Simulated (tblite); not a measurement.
**C₃H₃F₂N: property calculation**

System: C₃H₃F₂N, SMILES FCC1=C(F)N1.
Method: GFN2-xTB, R-SCC (tblite 0.8.0).

The geometry was optimised with GFN2-xTB.

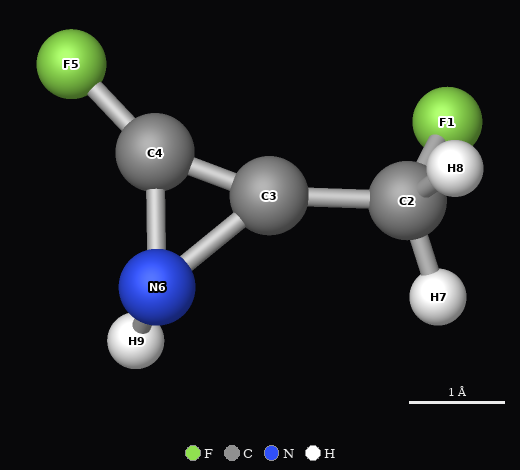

Fig. 1: The structure (ball-and-stick view, seen on its broad side; atoms are numbered from 1 in the order of the input). Bond lengths as drawn: C–C 1.28 to 1.46 Å, C–F 1.30 to 1.38 Å, C–H 1.10 Å, C–N 1.44 to 1.54 Å and H–N 1.03 Å.

## The input (run.py)
```python
import json
import numpy as np
from tblite.interface import Calculator
from tblite.interface import symbols_to_numbers

symbols = list(map(str, np.loadtxt("geom.xyz", skiprows=2, usecols=0, dtype=str, ndmin=1)))
numbers = np.array(symbols_to_numbers(symbols))
positions = np.loadtxt("geom.xyz", skiprows=2, usecols=(1, 2, 3), ndmin=2) / 0.52917721

calc = Calculator("GFN2-xTB", numbers, positions, charge=0, uhf=0)
calc.set("verbosity", 0)
calc.add("bond-orders")
calc.add("molecular-multipoles")
sp = calc.singlepoint()

thr = 0.1
print(f"Total energy: {sp.get('energy') * 627.5095:.8f} kcal/mol")
eps = np.atleast_2d(sp.get("orbital-energies")) * 27.211386
occ = np.atleast_2d(sp.get("orbital-occupations"))
filled = occ.sum(axis=0) if eps.shape[0] == 1 else occ[0]
homo = np.nonzero(filled > 0.5)[0].max()
print(f"HOMO {eps[0, homo]:.4f} eV")
if homo + 1 < eps.shape[1]:
    print(f"LUMO {eps[0, homo + 1]:.4f} eV, gap {eps[0, homo + 1] - eps[0, homo]:.4f} eV")
mu = sp.get("dipole") * 2.541746
print(f"|mu|: {np.linalg.norm(mu):.4f} D, components " + " ".join(f"{c:.4f}" for c in mu))
q = sp.get("charges")
print("atom     charge    atomic energy/Eh")
for i, (s, e) in enumerate(zip(symbols, sp.get("energies"))):
    print(f"{s:<2}{i + 1:<3} {q[i]:9.4f} {e:14.6f}")
bo = sp.get("bond-orders")
bo = bo[..., 0] if bo.ndim == 3 else bo
print("Bond orders above {}:".format(thr))
for i in range(len(symbols)):
    for k in range(i):
        if bo[i, k] > thr:
            print(f"  {symbols[k]}{k + 1}-{symbols[i]}{i + 1}  {bo[i, k]:.3f}")
print("traceless quadrupole (xx xy yy xz yz zz, e bohr^2):", np.round(sp.get("quadrupole"), 4))
out = {k: np.asarray(sp.get(k)).tolist() for k in ("energy", "gradient", "charges", "dipole", "orbital-energies", "orbital-occupations", "bond-orders", "energies", "quadrupole")}
out.update(symbols=symbols, positions=(positions * 0.529177210903).tolist())
json.dump(out, open("results.json", "w"))
```

## File geom.xyz
```
9

F     -0.385210    -1.728653    -1.263996
C      0.549358    -1.122576    -0.456118
C      0.101606     0.207922    -0.052774
C     -0.510237     1.337239    -0.086986
F     -1.270508     2.227042    -0.655682
N      0.067529     1.088669     1.209656
H      0.685820    -1.762719     0.422734
H      1.480583    -1.072226    -1.034549
H     -0.630439     0.779103     1.900716
```

Run as:
```bash
python run.py
```

## Log
```
Total energy: -12679.91100710 kcal/mol
HOMO -10.4148 eV
LUMO -6.8079 eV, gap 3.6069 eV
|mu|: 1.7617 D, components 0.8537 -1.2084 0.9563
atom     charge    atomic energy/Eh
F 1     -0.2393      -4.775294
C 2      0.1156      -2.170513
C 3      0.0123      -2.085285
C 4      0.2541      -2.075022
F 5     -0.1501      -4.747433
N 6     -0.3044      -2.955914
H 7      0.0885      -0.466480
H 8      0.0876      -0.465862
H 9      0.1358      -0.464921
Bond orders above 0.1:
  F1-C2  0.934
  C2-C3  1.036
  C3-C4  1.842
  C3-F5  0.122
  C4-F5  1.024
  C3-N6  0.882
  C4-N6  0.951
  C2-H7  0.953
  C2-H8  0.944
  N6-H9  0.961
traceless quadrupole (xx xy yy xz yz zz, e bohr^2): [  2.9982  -6.483   -3.1624 -11.914   -7.7921   0.1642]
```

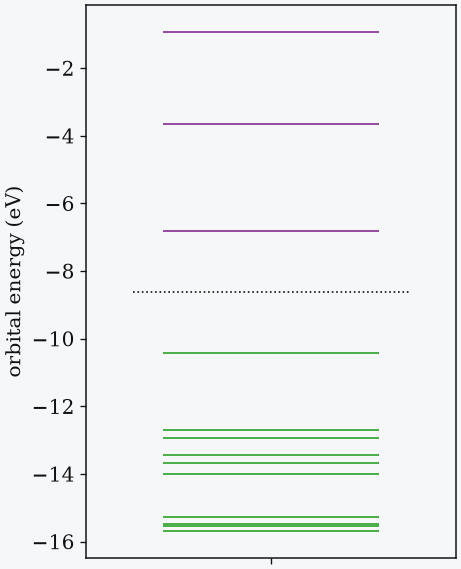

Fig. 2: Orbital energies near the frontier; the dotted line parts filled from empty levels, and levels within 0.02 eV of each other stand side by side. Highest filled −10.41 eV, lowest empty −6.81 eV, 3.60 eV apart.

## Summary

| quantity | value |
| --- | --- |
| outcome | converged |
| total energy | −20.206724 hartree |
| basis functions | 27 |
| largest force | 0.003 eV/Å |
| HOMO | −10.41 eV |
| LUMO | −6.81 eV |
| dipole moment | 1.76 D |
| hardware | 1 thread of Intel Xeon @ 2.50GHz (Skylake/Cascade Lake), 96 GiB of memory available, shared host |
| peak memory | 0.066 GiB |

The tblite run behind this (9 atoms in its input) needed 0.16 s (wall time) on one thread of Intel Xeon Platinum 8259CL (Skylake/Cascade Lake). The machine was shared with other jobs.
